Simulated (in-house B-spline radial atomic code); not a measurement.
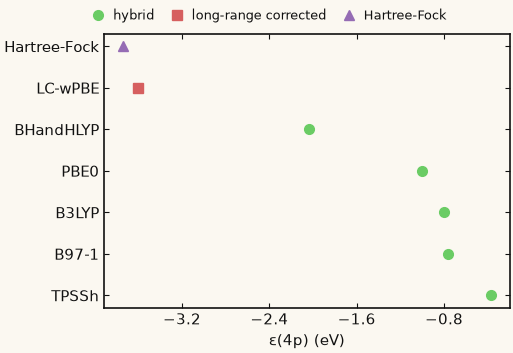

The Br⁻ ion in the configuration [Kr]. All runs are scalar-relativistic, spin-polarised and spherical, computed with an in-house B-spline radial code (spin-free X2C). Hartree-Fock is the average over the configuration. The plot shows the eigenvalue (eV) of the 4p orbital by 7 methods.

Question: Rank the methods.

Answer: The deepest is Hartree-Fock (−3.74) and the shallowest TPSSh (−0.369), a spread of 3.38 eV. In order (eV): Hartree-Fock (−3.74), LC-wPBE (−3.60), BHandHLYP (−2.04), PBE0 (−1.00), B3LYP (−0.803), B97-1 (−0.764), TPSSh (−0.369).

Time and hardware: 7 timed runs behind this needed 0.89 to 4.3 s of wall time each (median 0.93 s), on one thread (processor not recorded).
